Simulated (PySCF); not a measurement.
**C5H6F2: core binding energies at several levels of theory**

Aim: compute the core binding energies of C5H6F2 (`C=C(F)CC(=C)F`) at several levels, and see how far they spread and what each costs.

The runs use PySCF 2.14.0, with density-fitted response routines of our own; the level of theory stands in each step. All values are computed, except where a source is named. Atoms count from 0, in the outputs and in this text.

## Step 1: Starting geometry

13 atoms, charge 0, multiplicity 1; geometry from: GFN2-xTB. The atoms were then displaced at random by about 0.01 Å, so the start is not that level's minimum.

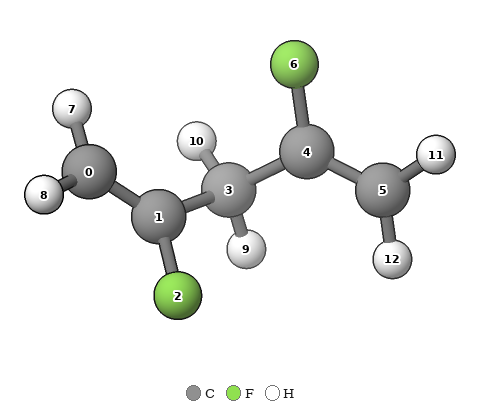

The starting geometry (carbon grey, fluorine green, hydrogen white), atoms numbered.

## Step 2: Geometry optimisation at PBE0-D3(BJ)/def2-SVP

What the job is given:

```
{"job": {"xc": "PBE0", "basis": "def2-SVP", "d3": "d3bj", "grid": 1, "shake": 0.01, "kind": "geom"}, "charge": 0, "multiplicity": 1}
C     -2.040990     0.032570     0.928620
C     -1.215850    -0.203200    -0.050370
F     -1.316380    -1.368280    -0.737660
C     -0.037300     0.658210    -0.526540
C      1.210580     0.152730     0.066160
C      2.116550    -0.609980    -0.486530
F      1.388610     0.574020     1.354520
H     -1.988520     0.980270     1.474060
H     -2.831550    -0.638720     1.211740
H     -0.008230     0.596720    -1.599930
H     -0.247190     1.684390    -0.202310
H      3.003750    -0.924680     0.060130
H      1.972340    -0.950920    -1.502220
```

Started as:

```bash
OMP_NUM_THREADS=1 python probes_run.py task.json out
```

One launch serves the whole session: the jobs run in the order shown.

The program printed:

```text
step   0  E = -393.06137770  max force = 0.033296
step   1  E = -393.06609055  max force = 0.007128
step   2  E = -393.06655030  max force = 0.001777
step   3  E = -393.06672548  max force = 0.002087
step   4  E = -393.06695522  max force = 0.002473
step   5  E = -393.06722422  max force = 0.002031
step   6  E = -393.06751090  max force = 0.002943
step   7  E = -393.06759545  max force = 0.000783
step   8  E = -393.06762231  max force = 0.000335
step   9  E = -393.06762387  max force = 0.000224
optimisation converged
```

Run time: 1.8 min. Hardware: 1 thread of Arm Neoverse N1, shared host; peak memory 0.5 GiB.

The steps of the relaxation:

| step | energy from step 0 (eV) | largest force component (eV/Å) |
| --- | --- | --- |
| 0 | 0.0000 | 1.7121 |
| 1 | -0.1282 | 0.3665 |
| 2 | -0.1408 | 0.0914 |
| 3 | -0.1455 | 0.1073 |
| 4 | -0.1518 | 0.1272 |
| 5 | -0.1591 | 0.1044 |
| 6 | -0.1669 | 0.1513 |
| 7 | -0.1692 | 0.0403 |
| 8 | -0.1699 | 0.0172 |
| 9 | -0.1700 | 0.0115 |

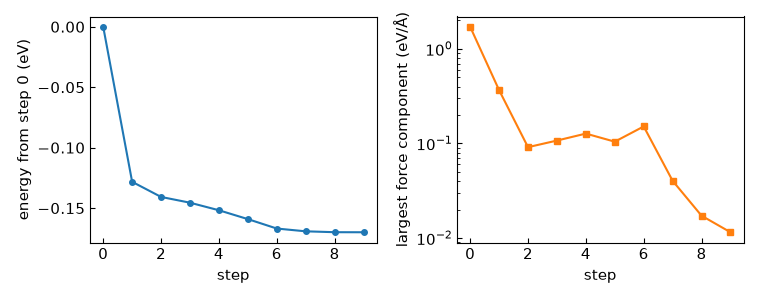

Energy and largest force along the relaxation.

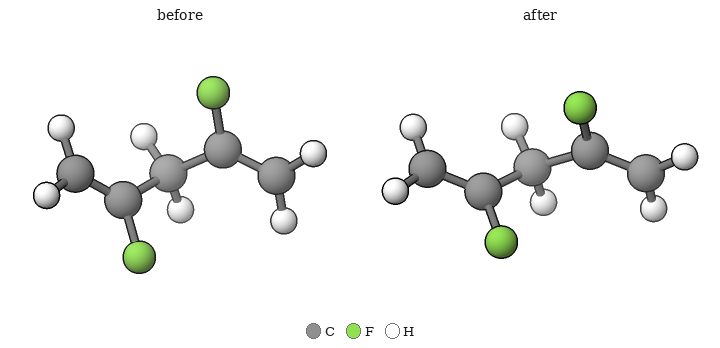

The geometry before (left) and after (right).

Close pairs (by a distance rule), those that changed most:

| bond | before (Å) | after (Å) | change (Å) |
| --- | --- | --- | --- |
| C1–C3 | 1.535 | 1.495 | -0.041 |
| C4–F6 | 1.367 | 1.337 | -0.030 |
| C0–C1 | 1.302 | 1.329 | +0.027 |
| C3–H9 | 1.076 | 1.101 | +0.026 |
| C3–C4 | 1.471 | 1.495 | +0.024 |
| C4–C5 | 1.307 | 1.329 | +0.022 |
| C1–F2 | 1.356 | 1.337 | -0.020 |
| C0–H8 | 1.075 | 1.091 | +0.016 |

The end geometry stands in the next job.

| at the end point | value |
| --- | --- |
| point group (found at 0.08 Å tolerance) | C2 |
| rotational constants (GHz, main isotopes) | 4.698, 1.767, 1.568 |
| dipole moment (D) | 1.79 |

## Step 3: X-ray photoelectron lines: SCAN, X2C

What the job is given:

```
{"job": {"kind": "xps"}, "charge": 0, "multiplicity": 1}
C     -2.241593     0.310283     0.804249
C     -1.243791    -0.176664     0.074533
F     -1.272467    -1.442850    -0.353527
C     -0.010845     0.538310    -0.376543
C      1.247533    -0.104023     0.113510
C      2.248985    -0.584114    -0.615792
F      1.298288    -0.155841     1.448600
H     -2.206745     1.340138     1.157961
H     -3.098729    -0.314423     1.060009
H      0.012726     0.563143    -1.477217
H     -0.054706     1.577530    -0.015157
H      3.126164    -1.020498    -0.135888
H      2.198845    -0.548593    -1.703543
```

With the program's defaults for keys left out, this is: delta-SCF UKS SCAN, pcX-2 on the ionised atom, pcseg-1 elsewhere, spin-free X2C.

The program printed:

```text
ground state, core basis on atom 0 (C), 159 functions
  cycle   1  E = -393.72758317  |g| = 6.69e-01
  cycle   2  E = -393.59419657  |g| = 1.02e+00
  cycle   3  E = -393.80490869  |g| = 2.25e-01
  cycle   4  E = -393.81877397  |g| = 5.35e-02
  cycle   5  E = -393.81919988  |g| = 3.20e-02
  cycle   6  E = -393.81941309  |g| = 3.80e-03
  cycle   7  E = -393.81941399  |g| = 1.44e-03
  cycle   8  E = -393.81941548  |g| = 5.41e-04
  cycle   9  E = -393.81941524  |g| = 1.74e-04
  E(ground) = -393.82154587 Eh
hole in C 1s of atom 0
  cycle   1  E = -382.57299342  |g| = 1.50e+00
  cycle   2  E = -380.76171869  |g| = 2.06e+00
  cycle   3  E = -382.81042365  |g| = 7.76e-01
  cycle   4  E = -383.08760867  |g| = 3.49e-01
  cycle   5  E = -383.12437406  |g| = 2.09e-01
  cycle   6  E = -383.14163088  |g| = 9.00e-02
  cycle   7  E = -383.14543686  |g| = 2.43e-02
  cycle   8  E = -383.14573148  |g| = 7.52e-03
  cycle   9  E = -383.14576901  |g| = 4.27e-03
  cycle  10  E = -383.14577766  |g| = 2.45e-03
  cycle  11  E = -383.14578347  |g| = 8.89e-04
  cycle  12  E = -383.14578440  |g| = 7.17e-04
  cycle  13  E = -383.14578511  |g| = 2.42e-04
  E(ion) = -383.14771140 Eh   <S^2> = 0.7805   hole on atom = 1.000   binding energy = 290.450 eV
ground state, core basis on atom 1 (C), 159 functions
  cycle   1  E = -393.82388901  |g| = 6.05e-02
  cycle   2  E = -393.82353963  |g| = 4.38e-02
  cycle   3  E = -393.82353387  |g| = 4.43e-02
  cycle   4  E = -393.82402117  |g| = 6.12e-03
  cycle   5  E = -393.82403138  |g| = 1.91e-03
  cycle   6  E = -393.82403145  |g| = 4.33e-04
  E(ground) = -393.82646728 Eh
hole in C 1s of atom 1
  cycle   1  E = -382.48149735  |g| = 1.51e+00
  cycle   2  E = -379.12761225  |g| = 2.75e+00
  cycle   3  E = -382.51757766  |g| = 1.12e+00
  cycle   4  E = -382.94022121  |g| = 5.29e-01
  cycle   5  E = -383.03728036  |g| = 1.74e-01
  cycle   6  E = -383.04784072  |g| = 7.82e-02
  cycle   7  E = -383.05086462  |g| = 2.81e-02
  cycle   8  E = -383.05133154  |g| = 1.20e-02
  cycle   9  E = -383.05148289  |g| = 8.62e-03
  cycle  10  E = -383.05158359  |g| = 6.65e-03
  cycle  11  E = -383.05168250  |g| = 3.83e-03
  cycle  12  E = -383.05171815  |g| = 2.75e-03
  cycle  13  E = -383.05172907  |g| = 1.38e-03
  cycle  14  E = -383.05173113  |g| = 8.43e-04
  cycle  15  E = -383.05173156  |g| = 5.18e-04
  cycle  16  E = -383.05173404  |g| = 4.80e-04
  E(ion) = -383.05424702 Eh   <S^2> = 0.8491   hole on atom = 1.000   binding energy = 293.127 eV
ground state, core basis on atom 2 (F), 159 functions
  cycle   1  E = -393.86252092  |g| = 1.19e-01
  cycle   2  E = -393.86137448  |g| = 8.71e-02
  cycle   3  E = -393.86134369  |g| = 8.39e-02
  cycle   4  E = -393.86279627  |g| = 1.25e-02
  cycle   5  E = -393.86283129  |g| = 1.17e-03
  cycle   6  E = -393.86283268  |g| = 5.70e-04
  cycle   7  E = -393.86283398  |g| = 2.12e-04
  E(ground) = -393.86689298 Eh
hole in F 1s of atom 2
  cycle   1  E = -367.48974006  |g| = 2.58e+00
  cycle   2  E = -365.81080322  |g| = 2.65e+00
  cycle   3  E = -367.44718976  |g| = 1.26e+00
  cycle   4  E = -368.32558492  |g| = 3.79e-01
  cycle   5  E = -368.34382112  |g| = 2.83e-01
  cycle   6  E = -368.38199878  |g| = 9.98e-02
  cycle   7  E = -368.38669581  |g| = 2.11e-02
  cycle   8  E = -368.38689657  |g| = 8.26e-03
  cycle   9  E = -368.38693594  |g| = 3.58e-03
  cycle  10  E = -368.38694484  |g| = 1.46e-03
  cycle  11  E = -368.38694924  |g| = 1.13e-03
  cycle  12  E = -368.38695182  |g| = 9.85e-04
  cycle  13  E = -368.38695965  |g| = 7.94e-04
  cycle  14  E = -368.38696902  |g| = 4.93e-04
  E(ion) = -368.39769039 Eh   <S^2> = 0.7599   hole on atom = 1.000   binding energy = 693.052 eV
ground state, core basis on atom 3 (C), 159 functions
  cycle   1  E = -393.81751118  |g| = 9.27e-02
  cycle   2  E = -393.81564925  |g| = 1.29e-01
  cycle   3  E = -393.81823873  |g| = 2.36e-02
  cycle   4  E = -393.81829769  |g| = 1.39e-02
  cycle   5  E = -393.81834992  |g| = 2.46e-03
  cycle   6  E = -393.81835130  |g| = 4.49e-04
  E(ground) = -393.82034037 Eh
hole in C 1s of atom 3
  cycle   1  E = -382.53458860  |g| = 1.51e+00
  cycle   2  E = -381.59015045  |g| = 1.99e+00
  cycle   3  E = -382.94654010  |g| = 5.57e-01
  cycle   4  E = -383.01019354  |g| = 4.06e-01
  cycle   5  E = -383.09202271  |g| = 9.44e-02
  cycle   6  E = -383.09489375  |g| = 4.62e-02
  cycle   7  E = -383.09563430  |g| = 1.13e-02
  cycle   8  E = -383.09569981  |g| = 4.55e-03
  cycle   9  E = -383.09572426  |g| = 2.15e-03
  cycle  10  E = -383.09574300  |g| = 1.98e-03
  cycle  11  E = -383.09575573  |g| = 1.89e-03
  cycle  12  E = -383.09577384  |g| = 1.63e-03
  cycle  13  E = -383.09581244  |g| = 1.24e-03
  cycle  14  E = -383.09583607  |g| = 1.16e-03
  cycle  15  E = -383.09583590  |g| = 7.52e-04
  cycle  16  E = -383.09583733  |g| = 7.94e-04
  cycle  17  E = -383.09583983  |g| = 4.15e-04
  E(ion) = -383.09718870 Eh   <S^2> = 0.7825   hole on atom = 1.000   binding energy = 291.792 eV
```

Wall time 64 s (1 thread of Arm Neoverse N1, shared host); peak memory 0.61 GiB.

The holes in one table. −ε is the ground-state orbital energy:

| hole | stands for | environment | ΔSCF (eV) | −ε (eV) | ⟨S²⟩ |
| --- | --- | --- | --- | --- | --- |
| C1s on C0 | C0, C5 | terminal =CH2 carbon | 290.45 | 273.7 | 0.780 |
| C1s on C1 | C1, C4 | fully substituted alkene carbon | 293.13 | 276.3 | 0.849 |
| F1s on F2 | F2, F6 | vinylic fluorine | 693.05 | 667.2 | 0.760 |
| C1s on C3 | C3 | allylic sp3 CH2 | 291.79 | 274.7 | 0.782 |

Each hole run stands for the others of its class of like atoms.

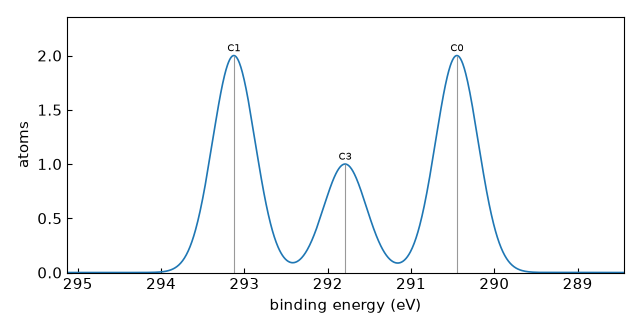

The C1s photoelectron lines, weighted by the number of atoms. Lines are broadened to a width of 0.60 eV (Gaussian).

## Step 4: Core holes by ΔSCF: B3LYP, X2C

Settings changed since step 3:

```diff
@@ -1,2 +1,2 @@
-{"job": {"kind": "xps"}, "charge": 0, "multiplicity": 1}
+{"job": {"kind": "xps", "xc": "B3LYP"}, "charge": 0, "multiplicity": 1}
 C     -2.241593     0.310283     0.804249
```

Method: delta-SCF UKS B3LYP, pcX-2 on the ionised atom, pcseg-1 elsewhere, spin-free X2C.

The program printed:

```text
ground state, core basis on atom 0 (C), 159 functions
  cycle   1  E = -393.88006320  |g| = 6.65e-01
  cycle   2  E = -393.76212872  |g| = 1.01e+00
  cycle   3  E = -393.96369207  |g| = 1.45e-01
  cycle   4  E = -393.96903866  |g| = 4.60e-02
  cycle   5  E = -393.96944463  |g| = 1.78e-02
  cycle   6  E = -393.96950455  |g| = 3.44e-03
  cycle   7  E = -393.96950753  |g| = 5.53e-04
  cycle   8  E = -393.96950938  |g| = 1.70e-04
  E(ground) = -393.96934302 Eh
hole in C 1s of atom 0
  cycle   1  E = -382.72509979  |g| = 1.51e+00
  cycle   2  E = -381.02274644  |g| = 2.04e+00
  cycle   3  E = -383.00689127  |g| = 7.15e-01
  cycle   4  E = -383.25032248  |g| = 2.90e-01
  cycle   5  E = -383.27831868  |g| = 1.59e-01
  cycle   6  E = -383.28836598  |g| = 5.98e-02
  cycle   7  E = -383.28996838  |g| = 1.40e-02
  cycle   8  E = -383.29006198  |g| = 4.98e-03
  cycle   9  E = -383.29007712  |g| = 1.91e-03
  cycle  10  E = -383.29007865  |g| = 1.08e-03
  cycle  11  E = -383.29007989  |g| = 3.33e-04
  E(ion) = -383.28990584 Eh   <S^2> = 0.7656   hole on atom = 1.000   binding energy = 290.602 eV
ground state, core basis on atom 1 (C), 159 functions
  cycle   1  E = -393.97375336  |g| = 4.88e-02
  cycle   2  E = -393.97347946  |g| = 4.52e-02
  cycle   3  E = -393.97381577  |g| = 2.06e-02
  cycle   4  E = -393.97390732  |g| = 5.76e-03
  cycle   5  E = -393.97391454  |g| = 6.30e-04
  cycle   6  E = -393.97391505  |g| = 1.54e-04
  E(ground) = -393.97380974 Eh
hole in C 1s of atom 1
  cycle   1  E = -382.63702379  |g| = 1.52e+00
  cycle   2  E = -379.47154528  |g| = 2.71e+00
  cycle   3  E = -382.84452633  |g| = 9.16e-01
  cycle   4  E = -383.12861916  |g| = 4.31e-01
  cycle   5  E = -383.19132287  |g| = 1.28e-01
  cycle   6  E = -383.19692978  |g| = 4.38e-02
  cycle   7  E = -383.19792013  |g| = 1.16e-02
  cycle   8  E = -383.19799943  |g| = 5.45e-03
  cycle   9  E = -383.19802949  |g| = 2.91e-03
  cycle  10  E = -383.19804703  |g| = 2.09e-03
  cycle  11  E = -383.19805793  |g| = 8.61e-04
  cycle  12  E = -383.19805997  |g| = 5.44e-04
  cycle  13  E = -383.19805962  |g| = 1.47e-04
  E(ion) = -383.19792643 Eh   <S^2> = 0.7819   hole on atom = 1.000   binding energy = 293.227 eV
ground state, core basis on atom 2 (F), 159 functions
  cycle   1  E = -394.01823265  |g| = 8.49e-02
  cycle   2  E = -394.01790471  |g| = 6.10e-02
  cycle   3  E = -394.01821209  |g| = 3.96e-02
  cycle   4  E = -394.01843405  |g| = 3.55e-03
  cycle   5  E = -394.01843755  |g| = 7.69e-04
  cycle   6  E = -394.01843763  |g| = 1.48e-04
  E(ground) = -394.01821969 Eh
hole in F 1s of atom 2
  cycle   1  E = -367.65795241  |g| = 2.60e+00
  cycle   2  E = -367.23744259  |g| = 2.32e+00
  cycle   3  E = -368.35736072  |g| = 6.47e-01
  cycle   4  E = -368.44950314  |g| = 4.72e-01
  cycle   5  E = -368.55726178  |g| = 8.29e-02
  cycle   6  E = -368.56018565  |g| = 3.61e-02
  cycle   7  E = -368.56075808  |g| = 1.24e-02
  cycle   8  E = -368.56083437  |g| = 2.24e-03
  cycle   9  E = -368.56083687  |g| = 9.25e-04
  cycle  10  E = -368.56083781  |g| = 3.02e-04
  E(ion) = -368.56092422 Eh   <S^2> = 0.7548   hole on atom = 1.000   binding energy = 692.728 eV
ground state, core basis on atom 3 (C), 159 functions
  cycle   1  E = -393.96767724  |g| = 6.26e-02
  cycle   2  E = -393.96713204  |g| = 7.51e-02
  cycle   3  E = -393.96801942  |g| = 1.36e-02
  cycle   4  E = -393.96804580  |g| = 4.84e-03
  cycle   5  E = -393.96805217  |g| = 8.88e-04
  cycle   6  E = -393.96805220  |g| = 1.74e-04
  E(ground) = -393.96790069 Eh
hole in C 1s of atom 3
  cycle   1  E = -382.68993759  |g| = 1.52e+00
  cycle   2  E = -382.02670608  |g| = 1.84e+00
  cycle   3  E = -383.16427675  |g| = 4.18e-01
  cycle   4  E = -383.20176649  |g| = 2.95e-01
  cycle   5  E = -383.24236577  |g| = 4.72e-02
  cycle   6  E = -383.24318418  |g| = 2.09e-02
  cycle   7  E = -383.24333860  |g| = 4.78e-03
  cycle   8  E = -383.24335015  |g| = 1.24e-03
  cycle   9  E = -383.24335302  |g| = 4.02e-04
  E(ion) = -383.24315105 Eh   <S^2> = 0.7593   hole on atom = 1.000   binding energy = 291.835 eV
```

Run time: 72 s. Hardware: 1 thread of Arm Neoverse N1, shared host; peak memory 0.7 GiB.

Binding energies by hole, beside the orbital energy of the ground state; the difference holds orbital relaxation and, for a density functional, its self-interaction error:

| hole | stands for | environment | ΔSCF (eV) | −ε (eV) | ⟨S²⟩ |
| --- | --- | --- | --- | --- | --- |
| C1s on C0 | C0, C5 | terminal =CH2 carbon | 290.60 | 277.1 | 0.766 |
| C1s on C1 | C1, C4 | fully substituted alkene carbon | 293.23 | 279.6 | 0.782 |
| F1s on F2 | F2, F6 | vinylic fluorine | 692.73 | 672.6 | 0.755 |
| C1s on C3 | C3 | allylic sp3 CH2 | 291.84 | 278.0 | 0.759 |

Each hole run stands for the others of its class of like atoms.

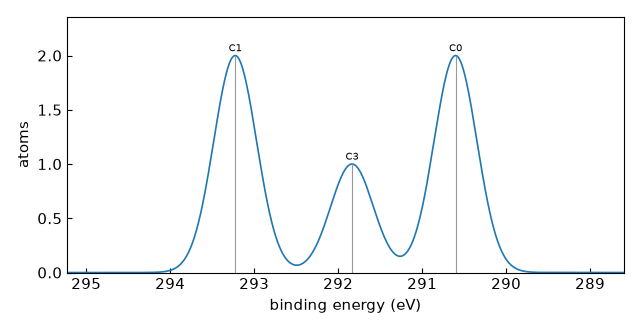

The C1s photoelectron lines, weighted by the number of atoms. Lines are broadened to a width of 0.60 eV (Gaussian).

## Step 5: X-ray photoelectron lines: PBE0, X2C

Settings changed since step 4:

```diff
@@ -1,2 +1,2 @@
-{"job": {"kind": "xps", "xc": "B3LYP"}, "charge": 0, "multiplicity": 1}
+{"job": {"kind": "xps", "xc": "PBE0"}, "charge": 0, "multiplicity": 1}
 C     -2.241593     0.310283     0.804249
```

Method: delta-SCF UKS PBE0, pcX-2 on the ionised atom, pcseg-1 elsewhere, spin-free X2C.

The program printed:

```text
ground state, core basis on atom 0 (C), 159 functions
  cycle   1  E = -393.45333829  |g| = 6.20e-01
  cycle   2  E = -393.37050916  |g| = 8.90e-01
  cycle   3  E = -393.52771520  |g| = 1.17e-01
  cycle   4  E = -393.53113425  |g| = 4.09e-02
  cycle   5  E = -393.53146701  |g| = 1.38e-02
  cycle   6  E = -393.53150214  |g| = 3.14e-03
  cycle   7  E = -393.53150482  |g| = 4.12e-04
  E(ground) = -393.53135223 Eh
hole in C 1s of atom 0
  cycle   1  E = -382.30814074  |g| = 1.51e+00
  cycle   2  E = -380.93625297  |g| = 1.93e+00
  cycle   3  E = -382.64708242  |g| = 6.39e-01
  cycle   4  E = -382.90897887  |g| = 3.30e-01
  cycle   5  E = -382.89464193  |g| = 1.86e-01
  cycle   6  E = -382.85767830  |g| = 2.57e-01
  cycle   7  E = -382.86919350  |g| = 1.41e-01
  cycle   8  E = -382.87244556  |g| = 7.03e-02
  cycle   9  E = -382.87291790  |g| = 1.75e-02
  cycle  10  E = -382.87293162  |g| = 1.48e-02
  cycle  11  E = -382.87298217  |g| = 2.63e-03
  cycle  12  E = -382.87298459  |g| = 2.37e-03
  cycle  13  E = -382.87298687  |g| = 9.64e-04
  cycle  14  E = -382.87298692  |g| = 2.59e-04
  E(ion) = -382.87281075 Eh   <S^2> = 0.7721   hole on atom = 1.000   binding energy = 290.034 eV
ground state, core basis on atom 1 (C), 159 functions
  cycle   1  E = -393.53681780  |g| = 6.37e-02
  cycle   2  E = -393.53656285  |g| = 4.38e-02
  cycle   3  E = -393.53677445  |g| = 3.04e-02
  cycle   4  E = -393.53698926  |g| = 4.61e-03
  cycle   5  E = -393.53699464  |g| = 3.97e-04
  E(ground) = -393.53691618 Eh
hole in C 1s of atom 1
  cycle   1  E = -382.21992092  |g| = 1.52e+00
  cycle   2  E = -379.30829339  |g| = 2.60e+00
  cycle   3  E = -382.47114311  |g| = 8.49e-01
  cycle   4  E = -382.72409585  |g| = 3.86e-01
  cycle   5  E = -382.77442175  |g| = 1.20e-01
  cycle   6  E = -382.77948547  |g| = 3.68e-02
  cycle   7  E = -382.78022788  |g| = 9.97e-03
  cycle   8  E = -382.78031827  |g| = 5.76e-03
  cycle   9  E = -382.78037189  |g| = 3.58e-03
  cycle  10  E = -382.78041719  |g| = 2.77e-03
  cycle  11  E = -382.78043610  |g| = 1.01e-03
  cycle  12  E = -382.78043895  |g| = 6.38e-04
  cycle  13  E = -382.78043927  |g| = 1.82e-04
  E(ion) = -382.78031645 Eh   <S^2> = 0.8007   hole on atom = 1.000   binding energy = 292.702 eV
ground state, core basis on atom 2 (F), 159 functions
  cycle   1  E = -393.58093861  |g| = 1.11e-01
  cycle   2  E = -393.58070649  |g| = 5.50e-02
  cycle   3  E = -393.58079998  |g| = 4.97e-02
  cycle   4  E = -393.58115344  |g| = 2.12e-03
  cycle   5  E = -393.58115431  |g| = 8.48e-04
  cycle   6  E = -393.58115481  |g| = 1.47e-04
  E(ground) = -393.58101866 Eh
hole in F 1s of atom 2
  cycle   1  E = -367.23873175  |g| = 2.60e+00
  cycle   2  E = -367.14963197  |g| = 2.11e+00
  cycle   3  E = -368.03874042  |g| = 4.85e-01
  cycle   4  E = -368.06775727  |g| = 3.92e-01
  cycle   5  E = -368.14398935  |g| = 3.84e-02
  cycle   6  E = -368.14444819  |g| = 2.37e-02
  cycle   7  E = -368.14471837  |g| = 5.80e-03
  cycle   8  E = -368.14473496  |g| = 1.33e-03
  cycle   9  E = -368.14473548  |g| = 5.81e-04
  cycle  10  E = -368.14473624  |g| = 2.35e-04
  E(ion) = -368.14484059 Eh   <S^2> = 0.7554   hole on atom = 1.000   binding energy = 692.154 eV
ground state, core basis on atom 3 (C), 159 functions
  cycle   1  E = -393.53014727  |g| = 8.52e-02
  cycle   2  E = -393.52941838  |g| = 9.23e-02
  cycle   3  E = -393.53073045  |g| = 1.83e-02
  cycle   4  E = -393.53078200  |g| = 4.64e-03
  cycle   5  E = -393.53078768  |g| = 8.56e-04
  cycle   6  E = -393.53078825  |g| = 1.58e-04
  E(ground) = -393.53064222 Eh
hole in C 1s of atom 3
  cycle   1  E = -382.27327278  |g| = 1.52e+00
  cycle   2  E = -381.77052811  |g| = 1.70e+00
  cycle   3  E = -382.75617164  |g| = 3.92e-01
  cycle   4  E = -382.79511737  |g| = 2.53e-01
  cycle   5  E = -382.82463439  |g| = 3.83e-02
  cycle   6  E = -382.82519217  |g| = 1.64e-02
  cycle   7  E = -382.82529232  |g| = 4.05e-03
  cycle   8  E = -382.82530160  |g| = 1.39e-03
  cycle   9  E = -382.82530462  |g| = 4.60e-04
  E(ion) = -382.82510740 Eh   <S^2> = 0.7622   hole on atom = 1.000   binding energy = 291.312 eV
```

It took 71 s on 1 thread of Arm Neoverse N1, shared host; peak memory 0.7 GiB.

Binding energies by hole, beside the orbital energy of the ground state; the difference holds orbital relaxation and, for a density functional, its self-interaction error:

| hole | stands for | environment | ΔSCF (eV) | −ε (eV) | ⟨S²⟩ |
| --- | --- | --- | --- | --- | --- |
| C1s on C0 | C0, C5 | terminal =CH2 carbon | 290.03 | 278.4 | 0.772 |
| C1s on C1 | C1, C4 | fully substituted alkene carbon | 292.70 | 281.0 | 0.801 |
| F1s on F2 | F2, F6 | vinylic fluorine | 692.15 | 675.0 | 0.755 |
| C1s on C3 | C3 | allylic sp3 CH2 | 291.31 | 279.4 | 0.762 |

Each hole run stands for the others of its class of like atoms.

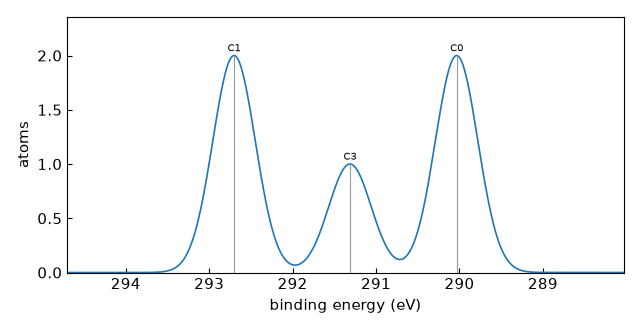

The C1s photoelectron lines, weighted by the number of atoms. Lines are broadened to a width of 0.60 eV (Gaussian).

[end of part 1 of 3]
